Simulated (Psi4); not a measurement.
# Molecular dynamics, with input and output: SiN2H4F (part 1 of 2)

- system: SiN2H4F, multiplicity 2
- method: BLYP/3-21G, UKS, dispersion D4 (Psi4 1.11)

The geometry comes from this level: PBE0-D4/def2-TZVP.

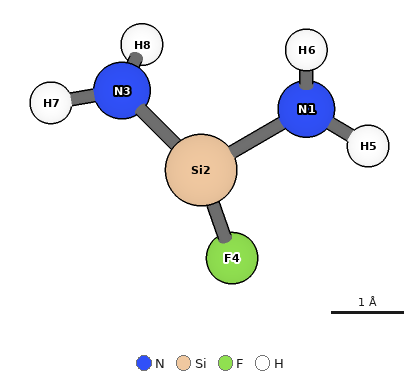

Fig. 1: The structure as given in the input (ball-and-stick view, seen at a tilt; atoms are numbered from 1 in the order of the input).

**Input (run.py)**
```python
import numpy as np
from ase.calculators.psi4 import Psi4
from ase import Atoms
from ase import units
from ase.md.velocitydistribution import MaxwellBoltzmannDistribution, Stationary
from ase.md.verlet import VelocityVerlet

mol = Atoms(['N', 'Si', 'N', 'F', 'H', 'H', 'H', 'H'], positions=[
    [-0.814900, 1.031500, -0.359900],
    [0.517200, -0.020700, -0.581300],
    [0.780300, -0.793300, 0.910700],
    [0.045300, -0.971200, -1.794000],
    [-1.331700, 1.348900, -1.165000],
    [-0.763800, 1.744700, 0.350200],
    [1.648600, -1.254800, 1.120500],
    [0.011100, -1.142300, 1.463200],
])
calc = Psi4(atoms=mol, method='blyp-d4', basis='3-21G', memory='1600MB', num_threads=1, charge=0, multiplicity=2, label='psi4-calc', reference='uks')
mol.calc = calc

MaxwellBoltzmannDistribution(mol, temperature_K=1000.0, rng=np.random.default_rng(342))
Stationary(mol)
dyn = VelocityVerlet(mol, 1.0 * units.fs)
def show():
    ep, ek = mol.get_potential_energy(), mol.get_kinetic_energy()
    print(f'step {dyn.nsteps:3d}  Epot {ep:14.6f}  Ekin {ek:9.6f}  Etot {ep + ek:14.6f} eV  T {mol.get_temperature():7.1f} K')
dyn.attach(show)
dyn.run(15)
```

Launch command:
```bash
python run.py
```

**The program's output**
```
gradient() will perform analytic gradient computation.

   => Loading Basis Set <=

    Name: 3-21G
    Role: ORBITAL
    Keyword: BASIS

   => BLYP-D4(BJ,EEQ)ATM: Empirical Dispersion <=

        a1 =       0.444889
        a2 =       4.093301
       alp =      16.000000
        s6 =       1.000000
        s8 =       2.340767
        s9 =       1.000000
        ga =       3.000000
        gc =       2.000000
        wf =       6.000000

         ---------------------------------------------------------
                                   SCF
                              UKS Reference
                        1 Threads,   1525 MiB Core
         ---------------------------------------------------------

  ==> Geometry <==

    Molecular point group: c1
    Full point group: C1

    Geometry (in Angstrom), charge = 0, multiplicity = 2:

       Center              X                  Y                   Z               Mass
    ------------   -----------------  -----------------  -----------------  -----------------
         N           -0.962494899947     1.335797993769     0.192271462810    14.003074004430
         SI           0.441228641520     0.112128738499    -0.059096333523    27.976926534650
         N            0.498334372057    -0.707450542098     1.498078307946    14.003074004430
         F           -0.249766556332    -0.724489046298    -1.385978856277    18.998403162730
         H           -1.442141779262     1.850845285007    -0.651946681039     1.007825032230
         H           -0.750691478204     2.047177721271     0.973788832321     1.007825032230
         H            1.434506191237    -1.116320883081     1.909974859476     1.007825032230
         H           -0.332518366146    -0.967576075088     2.049308975145     1.007825032230

  Running in c1 symmetry.

  Rotational constants: A =      0.22437  B =      0.18209  C =      0.11375 [cm^-1]
  Rotational constants: A =   6726.37137  B =   5459.02309  C =   3410.14860 [MHz]
  Nuclear repulsion =  165.214943143145035

  Charge       = 0
  Multiplicity = 2
  Electrons    = 41
  Nalpha       = 21
  Nbeta        = 20

  ==> Algorithm <==

  SCF Algorithm Type is DF.
  DIIS enabled.
  MOM disabled.
  Fractional occupation disabled.
  Guess Type is SAD.
  Energy threshold   = 1.00e-08
  Density threshold  = 1.00e-08
  Integral threshold = 1.00e-12

  ==> Primary Basis <==

  Basis Set: 3-21G
    Blend: 3-21G
    Number of shells: 30
    Number of basis functions: 48
    Number of Cartesian functions: 48
    Spherical Harmonics?: false
    Max angular momentum: 1

  ==> DFT Potential <==

   => LibXC <=

    Version 7.1.2

   => Composite Functional: BLYP-D4BJEEQATM <=

    BLYP GGA Exchange-Correlation Functional

    Deriv               =              1
    GGA                 =           TRUE
    Meta                =          FALSE

    Exchange Hybrid     =          FALSE
    MP2 Hybrid          =          FALSE

   => Exchange Functionals <=

    1.0000     XC_GGA_X_B88

   => Correlation Functionals <=

    1.0000     XC_GGA_C_LYP

   => LibXC Density Thresholds  <==

    XC_GGA_C_LYP:  1.00E-14
    XC_GGA_X_B88:  1.00E-15

   => Molecular Quadrature <=

    Radial Scheme          =       TREUTLER
    Pruning Scheme         =           NONE
    Nuclear Scheme         =       TREUTLER

    Blocking Scheme        =         OCTREE
    BS radius alpha        =              1
    Pruning alpha          =              1
    Radial Points          =             75
    Spherical Points       =            302
    Total Points           =         173327
    Total Blocks           =           1367
    Max Points             =            256
    Max Functions          =             46
    Weights Tolerance      =       1.00E-15

   => Loading Basis Set <=

    Name: (3-21G AUX)
    Role: JKFIT
    Keyword: DF_BASIS_SCF

  ==> Integral Setup <==

  DFHelper Memory: AOs need 0.011 GiB; user supplied 0.948 GiB.
  SCF_SUBTYPE=INCORE selected. In-core MEM_DF algorithm will be used.
  Using in-core AOs.

  ==> MemDFJK: Density-Fitted J/K Matrices <==

    J tasked:                   Yes
    K tasked:                    No
    wK tasked:                   No
    Memory [MiB]:               970
    Algorithm:                 Core
    Schwarz Cutoff:           1E-12
    Mask sparsity (%):       2.5174
    Fitting Condition:        1E-10

   => Auxiliary Basis Set <=

  Basis Set: (3-21G AUX)
    Blend: DEF2-UNIVERSAL-JKFIT
    Number of shells: 137
    Number of basis functions: 514
    Number of Cartesian functions: 514
    Spherical Harmonics?: false
    Max angular momentum: 4

  Cached 100.0% of DFT collocation blocks in 0.170 [GiB].

  Minimum eigenvalue in the overlap matrix is 5.8927261769E-02.
  Reciprocal condition number of the overlap matrix is 1.6145567774E-02.
    Using symmetric orthogonalization.

  ==> Pre-Iterations <==

  SCF Guess: Superposition of Atomic Densities via on-the-fly atomic UHF (no occupation information).

   -------------------------
    Irrep   Nso     Nmo
   -------------------------
     A         48      48
   -------------------------
    Total      48      48
   -------------------------

  ==> Iterations <==

                           Total Energy        Delta E     RMS |[F,P]|

   @DF-UKS iter SAD:  -497.81479789084329   -4.97815e+02   0.00000e+00
   @DF-UKS iter   1:  -498.11646459037888   -3.01667e-01   2.15094e-02 ADIIS/DIIS
   @DF-UKS iter   2:  -496.36418901446166    1.75228e+00   3.92414e-02 ADIIS/DIIS
   @DF-UKS iter   3:  -498.43175647940700   -2.06757e+00   1.08772e-02 ADIIS/DIIS
   @DF-UKS iter   4:  -498.50824677874141   -7.64903e-02   7.02170e-03 ADIIS/DIIS
   @DF-UKS iter   5:  -498.54493550909433   -3.66887e-02   1.03801e-03 ADIIS/DIIS
   @DF-UKS iter   6:  -498.54672950017613   -1.79399e-03   4.97098e-04 ADIIS/DIIS
   @DF-UKS iter   7:  -498.54679136995560   -6.18698e-05   3.93353e-04 ADIIS/DIIS
   @DF-UKS iter   8:  -498.54700292898821   -2.11559e-04   6.62319e-05 DIIS
   @DF-UKS iter   9:  -498.54700787003878   -4.94105e-06   6.94570e-06 DIIS
   @DF-UKS iter  10:  -498.54700795289324   -8.28545e-08   2.04543e-06 DIIS
   @DF-UKS iter  11:  -498.54700795839051   -5.49727e-09   2.41187e-07 DIIS
   @DF-UKS iter  12:  -498.54700795852415   -1.33639e-10   8.01785e-08 DIIS
   @DF-UKS iter  13:  -498.54700795853205   -7.90124e-12   6.06490e-09 DIIS
  Energy and wave function converged.

  ==> Post-Iterations <==

   Electrons on quadrature grid:
      Nalpha   =   20.9999960301 ; deviation = -3.970e-06
      Nbeta    =   19.9999956251 ; deviation = -4.375e-06
      Ntotal   =   40.9999916552 ; deviation = -8.345e-06

   @Spin Contamination Metric:   1.515193570E-03
   @S^2 Expected:                7.500000000E-01
   @S^2 Observed:                7.515151936E-01
   @S   Expected:                5.000000000E-01
   @S   Observed:                5.000000000E-01

    Orbital Energies [Eh]
    ---------------------

    Alpha Occupied:

       1A    -65.059626     2A    -24.098515     3A    -13.942625
       4A    -13.926065     5A     -5.055442     6A     -3.476152
       7A     -3.475939     8A     -3.474866     9A     -0.993597
      10A     -0.745362    11A     -0.726379    12A     -0.451904
      13A     -0.416929    14A     -0.406466    15A     -0.350841
      16A     -0.335626    17A     -0.288631    18A     -0.264732
      19A     -0.219473    20A     -0.192106    21A     -0.148352

    Alpha Virtual:

      22A      0.037724    23A      0.046988    24A      0.071523
      25A      0.112077    26A      0.122886    27A      0.147046
      28A      0.174859    29A      0.307727    30A      0.354703
      31A      0.364273    32A      0.403125    33A      0.859910
      34A      0.875204    35A      0.888242    36A      0.942369
      37A      1.007939    38A      1.075253    39A      1.117217
      40A      1.212426    41A      1.223618    42A      1.309764
      43A      1.827311    44A      1.832536    45A      1.935703
      46A      2.102714    47A      2.248724    48A      3.286012

    Beta Occupied:

       1A    -65.057570     2A    -24.095640     3A    -13.937761
       4A    -13.924426     5A     -5.053072     6A     -3.474291
       7A     -3.473649     8A     -3.470772     9A     -0.987274
      10A     -0.738253    11A     -0.718911    12A     -0.444070
      13A     -0.413899    14A     -0.403170    15A     -0.344730
      16A     -0.327047    17A     -0.279475    18A     -0.260501
      19A     -0.201666    20A     -0.186005

    Beta Virtual:

      21A     -0.112625    22A      0.043092    23A      0.056293
      24A      0.080717    25A      0.118593    26A      0.125262
      27A      0.153247    28A      0.181667    29A      0.324988
      30A      0.361526    31A      0.373354    32A      0.411250
      33A      0.859425    34A      0.876033    35A      0.890940
      36A      0.945565    37A      1.018753    38A      1.087779
      39A      1.121375    40A      1.218273    41A      1.229565
      42A      1.313320    43A      1.830676    44A      1.839219
      45A      1.942697    46A      2.113374    47A      2.255683
      48A      3.292746

    Final Occupation by Irrep:
              A
    DOCC [    20 ]
    SOCC [     1 ]
    NA   [    21 ]
    NB   [    20 ]

  @DF-UKS Final Energy:  -498.54700795853205

   => Energetics <=

    Nuclear Repulsion Energy =            165.2149431431450353
    One-Electron Energy =               -1018.3890816176636918
    Two-Electron Energy =                 401.1062225209264511
    DFT Exchange-Correlation Energy =     -46.4677113552466992
    Empirical Dispersion Energy =          -0.0113806496930901
    VV10 Nonlocal Energy =                  0.0000000000000000
    Total Energy =                       -498.5470079585320491

  UHF NO Occupations:
  HONO-2 :   19  A 1.9998940
  HONO-1 :   20  A 1.9994811
  HONO-0 :   21  A 1.0000000
  LUNO+0 :   22  A 0.0005189
  LUNO+1 :   23  A 0.0001060
  LUNO+2 :   24  A 0.0000442
  LUNO+3 :   25  A 0.0000362

Computation Completed

Properties will be evaluated at   0.000000,   0.000000,   0.000000 [a0]

Properties computed using the SCF density matrix

 Multipole Moments:

 ------------------------------------------------------------------------------------
     Multipole            Electronic (a.u.)      Nuclear  (a.u.)        Total (a.u.)
 ------------------------------------------------------------------------------------

 L = 1.  Multiply by 2.5417464519 to convert [e a0] to [Debye]
 Dipole X            :          0.8494885           -0.7760484            0.0734400
 Dipole Y            :         -1.8632187            2.3847571            0.5215385
 Dipole Z            :         -4.4561258            5.3146960            0.8585702
 Magnitude           :                                                    1.0072430

 ------------------------------------------------------------------------------------

	total time  =          3 seconds =       0.05 minutes

         ------------------------------------------------------------
                                   SCF GRAD
         ------------------------------------------------------------

  ==> Geometry <==

    Molecular point group: c1
    Full point group: C1

    Geometry (in Angstrom), charge = 0, multiplicity = 2:
```

Run time: the Psi4 run behind this (8 atoms in its input) needed 64 s of wall time on one thread of Intel Xeon 6975P-C (Granite Rapids). The host was shared, so the time is rough.
